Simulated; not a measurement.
**AlN₂H₆SF: molecular dynamics (part 1 of 3)**

System: AlN₂H₆SF.
Method: RKS PBE-D4/6-31G*.

It belongs to a series of runs on one base structure; here: dynamics from the highest image of the converged band. Figures and captions count atoms from 1; the log counts them from 0 in places.

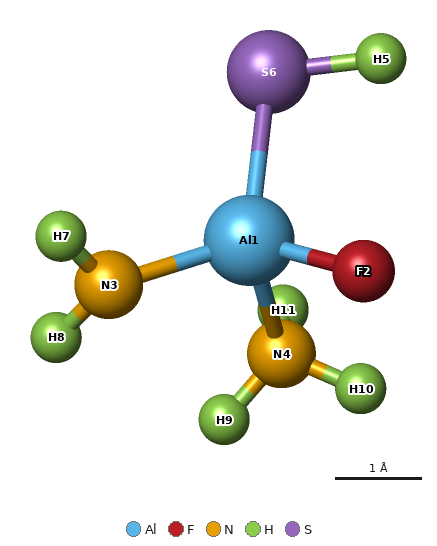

Figure 1. The input geometry (ball-and-stick view, seen at a tilt; atoms are numbered from 1 in the order of the input). Sticks mark near contacts. Bond lengths as drawn: Al–F 1.69 Å, Al–N 1.81 to 2.06 Å, Al–S 2.25 Å, H–N 1.02 to 1.03 Å and H–S 1.36 Å.

### Input file
```yaml
crystal:
  periodic: [false, false, false]
  atoms:
    - { symbol: Al, position_ang: [0.611947, 0.08526, -0.229808] }
    - { symbol: F, position_ang: [1.161773, -0.876413, -1.508174] }
    - { symbol: "N", position_ang: [1.16585, -0.252834, 1.456861] }
    - { symbol: "N", position_ang: [-1.320052, -0.613575, -0.167591] }
    - { symbol: H, position_ang: [0.453598, 1.982666, -2.196394] }
    - { symbol: S, position_ang: [0.319359, 2.22151, -0.862746] }
    - { symbol: H, position_ang: [2.039346, 0.131152, 1.817263] }
    - { symbol: H, position_ang: [0.561655, -0.490668, 2.242025] }
    - { symbol: H, position_ang: [-1.560559, -1.146174, 0.677484] }
    - { symbol: H, position_ang: [-1.471618, -1.227011, -0.978685] }
    - { symbol: H, position_ang: [-1.961197, 0.186088, -0.250236] }
basis:
  gaussian: { orbitals: "6-31G*" }
hamiltonian:
  xc: pbe
  dispersion: d4
md:
  timestep: 0.5
  n_steps: 200
  ensemble: nve
  temperature: 100.0
  initial_velocities: maxwell_boltzmann
  seed: 7831
```

Launch command:
```bash
dft run input.yaml --threads 2 --pin off --max-ram 3072MiB --backend cpu --events-out ev --progress --plain --runs-dir out
```

### Log
```
Engine: dft, x86_64-unknown-linux-gnu
Functional definition: PBE
  parameter kappa = 0.804
  parameter beta = 0.06672455060314922
  exchange = pbe_x(kappa = kappa, mu = beta*pi^2/3)
  correlation = pbe_c(beta = beta)
1178 factors; their error is unknown
mean field evaluation 1: about -23201.1185 eV, gradient 8.9e1 eV
mean field evaluation 2: about -23151.5021 eV, gradient 1.6e2 eV
mean field evaluation 4: about -23215.8486 eV, gradient 1.3e1 eV
mean field evaluation 8: about -23216.2128 eV, gradient 3.2e-1 eV
mean field evaluation 16: about -23216.1665 eV, gradient 5.7e-4 eV
mean field -23216.16648226 eV, -853.1783817403 hartree, gradient 3.9e-5 eV, S^2 0.000000; 0 other end points of the search recorded, 0 dependent functions left out
the calculation of the forces begins
reference -23216.16652940 eV, -853.1783834725 hartree; 29, 29 occupied and 66, 66 virtual orbitals, 1178 factors
md step     0: t =     0.00 fs  T =   100.0 K  F+E_penalty+E_count = -23216.39726041 eV  E_kin = 0.116334 eV  conserved = -23216.28092641 eV  (28 SCF iters)
these checks for a lower state are left out or cut short: starts, cluster_reference, orbital_swaps, neighbouring_geometries, increment
1178 factors; their error is unknown
mean field -23216.16350558 eV, -853.1782723492 hartree, gradient 6.0e-6 eV, S^2 0.000000; 0 other end points of the search recorded, 0 dependent functions left out
the calculation of the forces begins
reference -23216.16355272 eV, -853.1782740814 hartree; 29, 29 occupied and 66, 66 virtual orbitals, 1178 factors
md step     1: t =     0.50 fs  T =    97.6 K  F+E_penalty+E_count = -23216.39440773 eV  E_kin = 0.113535 eV  conserved = -23216.28087271 eV  (31 SCF iters)
[... from here on the SCF iterations and repeated set-up lines of each step are left out, up to the last step ...]
md step     2: t =     1.00 fs  T =    91.1 K  F+E_penalty+E_count = -23216.38670499 eV  E_kin = 0.105979 eV  conserved = -23216.28072570 eV  (32 SCF iters)
md step     3: t =     1.50 fs  T =    82.5 K  F+E_penalty+E_count = -23216.37646102 eV  E_kin = 0.095921 eV  conserved = -23216.28053975 eV  (32 SCF iters)
md step     4: t =     2.00 fs  T =    74.1 K  F+E_penalty+E_count = -23216.36659047 eV  E_kin = 0.086208 eV  conserved = -23216.28038230 eV  (31 SCF iters)
md step     5: t =     2.50 fs  T =    68.1 K  F+E_penalty+E_count = -23216.35956156 eV  E_kin = 0.079254 eV  conserved = -23216.28030765 eV  (31 SCF iters)
md step     6: t =     3.00 fs  T =    65.5 K  F+E_penalty+E_count = -23216.35655085 eV  E_kin = 0.076215 eV  conserved = -23216.28033537 eV  (31 SCF iters)
md step     7: t =     3.50 fs  T =    65.9 K  F+E_penalty+E_count = -23216.35713864 eV  E_kin = 0.076695 eV  conserved = -23216.28044351 eV  (31 SCF iters)
md step     8: t =     4.00 fs  T =    68.0 K  F+E_penalty+E_count = -23216.35964184 eV  E_kin = 0.079060 eV  conserved = -23216.28058178 eV  (31 SCF iters)
md step     9: t =     4.50 fs  T =    69.8 K  F+E_penalty+E_count = -23216.36190160 eV  E_kin = 0.081209 eV  conserved = -23216.28069211 eV  (31 SCF iters)
md step    10: t =     5.00 fs  T =    70.0 K  F+E_penalty+E_count = -23216.36218951 eV  E_kin = 0.081458 eV  conserved = -23216.28073136 eV  (31 SCF iters)
md step    11: t =     5.50 fs  T =    68.1 K  F+E_penalty+E_count = -23216.35988300 eV  E_kin = 0.079197 eV  conserved = -23216.28068627 eV  (32 SCF iters)
md step    12: t =     6.00 fs  T =    64.5 K  F+E_penalty+E_count = -23216.35566987 eV  E_kin = 0.075092 eV  conserved = -23216.28057818 eV  (31 SCF iters)
md step    13: t =     6.50 fs  T =    60.8 K  F+E_penalty+E_count = -23216.35120692 eV  E_kin = 0.070750 eV  conserved = -23216.28045704 eV  (31 SCF iters)
md step    14: t =     7.00 fs  T =    58.4 K  F+E_penalty+E_count = -23216.34835067 eV  E_kin = 0.067971 eV  conserved = -23216.28037929 eV  (31 SCF iters)
md step    15: t =     7.50 fs  T =    58.4 K  F+E_penalty+E_count = -23216.34828620 eV  E_kin = 0.067904 eV  conserved = -23216.28038207 eV  (31 SCF iters)
md step    16: t =     8.00 fs  T =    60.6 K  F+E_penalty+E_count = -23216.35095980 eV  E_kin = 0.070496 eV  conserved = -23216.28046406 eV  (31 SCF iters)
md step    17: t =     8.50 fs  T =    64.1 K  F+E_penalty+E_count = -23216.35510600 eV  E_kin = 0.074521 eV  conserved = -23216.28058545 eV  (32 SCF iters)
md step    18: t =     9.00 fs  T =    67.2 K  F+E_penalty+E_count = -23216.35885805 eV  E_kin = 0.078169 eV  conserved = -23216.28068931 eV  (29 SCF iters)
md step    19: t =     9.50 fs  T =    68.7 K  F+E_penalty+E_count = -23216.36062331 eV  E_kin = 0.079894 eV  conserved = -23216.28072965 eV  (30 SCF iters)
md step    20: t =    10.00 fs  T =    68.0 K  F+E_penalty+E_count = -23216.35979238 eV  E_kin = 0.079100 eV  conserved = -23216.28069220 eV  (31 SCF iters)
md step    21: t =    10.50 fs  T =    65.6 K  F+E_penalty+E_count = -23216.35696026 eV  E_kin = 0.076361 eV  conserved = -23216.28059920 eV  (31 SCF iters)
md step    22: t =    11.00 fs  T =    62.8 K  F+E_penalty+E_count = -23216.35358225 eV  E_kin = 0.073084 eV  conserved = -23216.28049808 eV  (31 SCF iters)
md step    23: t =    11.50 fs  T =    60.9 K  F+E_penalty+E_count = -23216.35124009 eV  E_kin = 0.070801 eV  conserved = -23216.28043881 eV  (31 SCF iters)
md step    24: t =    12.00 fs  T =    60.5 K  F+E_penalty+E_count = -23216.35086783 eV  E_kin = 0.070417 eV  conserved = -23216.28045036 eV  (31 SCF iters)
md step    25: t =    12.50 fs  T =    61.7 K  F+E_penalty+E_count = -23216.35230366 eV  E_kin = 0.071777 eV  conserved = -23216.28052669 eV  (32 SCF iters)
md step    26: t =    13.00 fs  T =    63.4 K  F+E_penalty+E_count = -23216.35437665 eV  E_kin = 0.073745 eV  conserved = -23216.28063145 eV  (31 SCF iters)
md step    27: t =    13.50 fs  T =    64.3 K  F+E_penalty+E_count = -23216.35546785 eV  E_kin = 0.074752 eV  conserved = -23216.28071609 eV  (31 SCF iters)
md step    28: t =    14.00 fs  T =    63.2 K  F+E_penalty+E_count = -23216.35426970 eV  E_kin = 0.073530 eV  conserved = -23216.28073996 eV  (31 SCF iters)
md step    29: t =    14.50 fs  T =    59.9 K  F+E_penalty+E_count = -23216.35041672 eV  E_kin = 0.069729 eV  conserved = -23216.28068728 eV  (32 SCF iters)
md step    30: t =    15.00 fs  T =    55.2 K  F+E_penalty+E_count = -23216.34474111 eV  E_kin = 0.064170 eV  conserved = -23216.28057115 eV  (32 SCF iters)
md step    31: t =    15.50 fs  T =    50.4 K  F+E_penalty+E_count = -23216.33906742 eV  E_kin = 0.058637 eV  conserved = -23216.28043035 eV  (32 SCF iters)
md step    32: t =    16.00 fs  T =    47.5 K  F+E_penalty+E_count = -23216.33559850 eV  E_kin = 0.055280 eV  conserved = -23216.28031843 eV  (32 SCF iters)
md step    33: t =    16.50 fs  T =    48.0 K  F+E_penalty+E_count = -23216.33607601 eV  E_kin = 0.055792 eV  conserved = -23216.28028409 eV  (31 SCF iters)
md step    34: t =    17.00 fs  T =    52.2 K  F+E_penalty+E_count = -23216.34101895 eV  E_kin = 0.060668 eV  conserved = -23216.28035064 eV  (31 SCF iters)
md step    35: t =    17.50 fs  T =    59.2 K  F+E_penalty+E_count = -23216.34937412 eV  E_kin = 0.068874 eV  conserved = -23216.28050012 eV  (32 SCF iters)
md step    36: t =    18.00 fs  T =    67.2 K  F+E_penalty+E_count = -23216.35879932 eV  E_kin = 0.078121 eV  conserved = -23216.28067784 eV  (32 SCF iters)
md step    37: t =    18.50 fs  T =    73.7 K  F+E_penalty+E_count = -23216.36651120 eV  E_kin = 0.085696 eV  conserved = -23216.28081555 eV  (29 SCF iters)
md step    38: t =    19.00 fs  T =    76.9 K  F+E_penalty+E_count = -23216.37034223 eV  E_kin = 0.089481 eV  conserved = -23216.28086165 eV  (32 SCF iters)
md step    39: t =    19.50 fs  T =    76.3 K  F+E_penalty+E_count = -23216.36953913 eV  E_kin = 0.088734 eV  conserved = -23216.28080488 eV  (31 SCF iters)
md step    40: t =    20.00 fs  T =    72.4 K  F+E_penalty+E_count = -23216.36495496 eV  E_kin = 0.084280 eV  conserved = -23216.28067467 eV  (30 SCF iters)
md step    41: t =    20.50 fs  T =    67.1 K  F+E_penalty+E_count = -23216.35859085 eV  E_kin = 0.078062 eV  conserved = -23216.28052844 eV  (31 SCF iters)
md step    42: t =    21.00 fs  T =    62.1 K  F+E_penalty+E_count = -23216.35271574 eV  E_kin = 0.072293 eV  conserved = -23216.28042307 eV  (31 SCF iters)
md step    43: t =    21.50 fs  T =    59.0 K  F+E_penalty+E_count = -23216.34898111 eV  E_kin = 0.068590 eV  conserved = -23216.28039125 eV  (31 SCF iters)
md step    44: t =    22.00 fs  T =    58.0 K  F+E_penalty+E_count = -23216.34790464 eV  E_kin = 0.067474 eV  conserved = -23216.28043050 eV  (31 SCF iters)
md step    45: t =    22.50 fs  T =    58.8 K  F+E_penalty+E_count = -23216.34889035 eV  E_kin = 0.068378 eV  conserved = -23216.28051188 eV  (31 SCF iters)
md step    46: t =    23.00 fs  T =    60.2 K  F+E_penalty+E_count = -23216.35067504 eV  E_kin = 0.070079 eV  conserved = -23216.28059614 eV  (31 SCF iters)
md step    47: t =    23.50 fs  T =    61.3 K  F+E_penalty+E_count = -23216.35193772 eV  E_kin = 0.071286 eV  conserved = -23216.28065136 eV  (30 SCF iters)
md step    48: t =    24.00 fs  T =    61.2 K  F+E_penalty+E_count = -23216.35180832 eV  E_kin = 0.071147 eV  conserved = -23216.28066135 eV  (31 SCF iters)
md step    49: t =    24.50 fs  T =    59.7 K  F+E_penalty+E_count = -23216.35013297 eV  E_kin = 0.069506 eV  conserved = -23216.28062668 eV  (31 SCF iters)
md step    50: t =    25.00 fs  T =    57.5 K  F+E_penalty+E_count = -23216.34746737 eV  E_kin = 0.066904 eV  conserved = -23216.28056291 eV  (31 SCF iters)
md step    51: t =    25.50 fs  T =    55.3 K  F+E_penalty+E_count = -23216.34482954 eV  E_kin = 0.064334 eV  conserved = -23216.28049529 eV  (31 SCF iters)
md step    52: t =    26.00 fs  T =    54.0 K  F+E_penalty+E_count = -23216.34328885 eV  E_kin = 0.062835 eV  conserved = -23216.28045336 eV  (31 SCF iters)
md step    53: t =    26.50 fs  T =    54.2 K  F+E_penalty+E_count = -23216.34351169 eV  E_kin = 0.063055 eV  conserved = -23216.28045636 eV  (30 SCF iters)
md step    54: t =    27.00 fs  T =    55.8 K  F+E_penalty+E_count = -23216.34546120 eV  E_kin = 0.064957 eV  conserved = -23216.28050396 eV  (32 SCF iters)
md step    55: t =    27.50 fs  T =    58.3 K  F+E_penalty+E_count = -23216.34841442 eV  E_kin = 0.067842 eV  conserved = -23216.28057256 eV  (31 SCF iters)
md step    56: t =    28.00 fs  T =    60.8 K  F+E_penalty+E_count = -23216.35133047 eV  E_kin = 0.070704 eV  conserved = -23216.28062689 eV  (30 SCF iters)
md step    57: t =    28.50 fs  T =    62.5 K  F+E_penalty+E_count = -23216.35339029 eV  E_kin = 0.072750 eV  conserved = -23216.28063980 eV  (31 SCF iters)
md step    58: t =    29.00 fs  T =    63.4 K  F+E_penalty+E_count = -23216.35440883 eV  E_kin = 0.073801 eV  conserved = -23216.28060811 eV  (31 SCF iters)
md step    59: t =    29.50 fs  T =    63.9 K  F+E_penalty+E_count = -23216.35488087 eV  E_kin = 0.074326 eV  conserved = -23216.28055457 eV  (31 SCF iters)
md step    60: t =    30.00 fs  T =    64.6 K  F+E_penalty+E_count = -23216.35563192 eV  E_kin = 0.075117 eV  conserved = -23216.28051450 eV  (31 SCF iters)
md step    61: t =    30.50 fs  T =    66.0 K  F+E_penalty+E_count = -23216.35727667 eV  E_kin = 0.076761 eV  conserved = -23216.28051519 eV  (31 SCF iters)
md step    62: t =    31.00 fs  T =    68.1 K  F+E_penalty+E_count = -23216.35979913 eV  E_kin = 0.079239 eV  conserved = -23216.28056020 eV  (30 SCF iters)
md step    63: t =    31.50 fs  T =    70.4 K  F+E_penalty+E_count = -23216.36249244 eV  E_kin = 0.081864 eV  conserved = -23216.28062816 eV  (31 SCF iters)
md step    64: t =    32.00 fs  T =    71.9 K  F+E_penalty+E_count = -23216.36427863 eV  E_kin = 0.083592 eV  conserved = -23216.28068711 eV  (31 SCF iters)
md step    65: t =    32.50 fs  T =    71.8 K  F+E_penalty+E_count = -23216.36421072 eV  E_kin = 0.083501 eV  conserved = -23216.28070963 eV  (32 SCF iters)
md step    66: t =    33.00 fs  T =    69.8 K  F+E_penalty+E_count = -23216.36190310 eV  E_kin = 0.081218 eV  conserved = -23216.28068479 eV  (31 SCF iters)
md step    67: t =    33.50 fs  T =    66.3 K  F+E_penalty+E_count = -23216.35771507 eV  E_kin = 0.077096 eV  conserved = -23216.28061886 eV  (30 SCF iters)
md step    68: t =    34.00 fs  T =    62.0 K  F+E_penalty+E_count = -23216.35266697 eV  E_kin = 0.072138 eV  conserved = -23216.28052927 eV  (31 SCF iters)
md step    69: t =    34.50 fs  T =    58.2 K  F+E_penalty+E_count = -23216.34816674 eV  E_kin = 0.067727 eV  conserved = -23216.28043931 eV  (30 SCF iters)
md step    70: t =    35.00 fs  T =    56.1 K  F+E_penalty+E_count = -23216.34563494 eV  E_kin = 0.065261 eV  conserved = -23216.28037387 eV  (31 SCF iters)
md step    71: t =    35.50 fs  T =    56.5 K  F+E_penalty+E_count = -23216.34609959 eV  E_kin = 0.065744 eV  conserved = -23216.28035585 eV  (31 SCF iters)
md step    72: t =    36.00 fs  T =    59.7 K  F+E_penalty+E_count = -23216.34983767 eV  E_kin = 0.069440 eV  conserved = -23216.28039757 eV  (31 SCF iters)
md step    73: t =    36.50 fs  T =    65.1 K  F+E_penalty+E_count = -23216.35619333 eV  E_kin = 0.075702 eV  conserved = -23216.28049118 eV  (31 SCF iters)
md step    74: t =    37.00 fs  T =    71.4 K  F+E_penalty+E_count = -23216.36371317 eV  E_kin = 0.083108 eV  conserved = -23216.28060564 eV  (31 SCF iters)
md step    75: t =    37.50 fs  T =    77.3 K  F+E_penalty+E_count = -23216.37063245 eV  E_kin = 0.089935 eV  conserved = -23216.28069761 eV  (32 SCF iters)
md step    76: t =    38.00 fs  T =    81.5 K  F+E_penalty+E_count = -23216.37554129 eV  E_kin = 0.094809 eV  conserved = -23216.28073232 eV  (29 SCF iters)
md step    77: t =    38.50 fs  T =    83.6 K  F+E_penalty+E_count = -23216.37791033 eV  E_kin = 0.097207 eV  conserved = -23216.28070301 eV  (31 SCF iters)
md step    78: t =    39.00 fs  T =    83.9 K  F+E_penalty+E_count = -23216.37819437 eV  E_kin = 0.097560 eV  conserved = -23216.28063408 eV  (31 SCF iters)
md step    79: t =    39.50 fs  T =    83.3 K  F+E_penalty+E_count = -23216.37746760 eV  E_kin = 0.096904 eV  conserved = -23216.28056354 eV  (32 SCF iters)
md step    80: t =    40.00 fs  T =    82.8 K  F+E_penalty+E_count = -23216.37682636 eV  E_kin = 0.096302 eV  conserved = -23216.28052420 eV  (30 SCF iters)
md step    81: t =    40.50 fs  T =    82.8 K  F+E_penalty+E_count = -23216.37689119 eV  E_kin = 0.096366 eV  conserved = -23216.28052555 eV  (31 SCF iters)
md step    82: t =    41.00 fs  T =    83.5 K  F+E_penalty+E_count = -23216.37765361 eV  E_kin = 0.097099 eV  conserved = -23216.28055478 eV  (32 SCF iters)
md step    83: t =    41.50 fs  T =    84.3 K  F+E_penalty+E_count = -23216.37866148 eV  E_kin = 0.098071 eV  conserved = -23216.28059015 eV  (31 SCF iters)
md step    84: t =    42.00 fs  T =    84.9 K  F+E_penalty+E_count = -23216.37935306 eV  E_kin = 0.098738 eV  conserved = -23216.28061472 eV  (32 SCF iters)
md step    85: t =    42.50 fs  T =    84.8 K  F+E_penalty+E_count = -23216.37932945 eV  E_kin = 0.098708 eV  conserved = -23216.28062118 eV  (31 SCF iters)
md step    86: t =    43.00 fs  T =    84.1 K  F+E_penalty+E_count = -23216.37846939 eV  E_kin = 0.097857 eV  conserved = -23216.28061242 eV  (31 SCF iters)
md step    87: t =    43.50 fs  T =    82.8 K  F+E_penalty+E_count = -23216.37690053 eV  E_kin = 0.096306 eV  conserved = -23216.28059405 eV  (31 SCF iters)
md step    88: t =    44.00 fs  T =    81.1 K  F+E_penalty+E_count = -23216.37491178 eV  E_kin = 0.094340 eV  conserved = -23216.28057181 eV  (31 SCF iters)
md step    89: t =    44.50 fs  T =    79.3 K  F+E_penalty+E_count = -23216.37285770 eV  E_kin = 0.092307 eV  conserved = -23216.28055085 eV  (30 SCF iters)
```

The PBE-D4/6-31G* dynamics run behind this (11 atoms in its input) took 4.5 min of wall time on 2 threads of Intel Xeon Platinum 8488C (Sapphire Rapids), with a peak memory of 0.16 GiB. The host was shared, and the program was a development build.
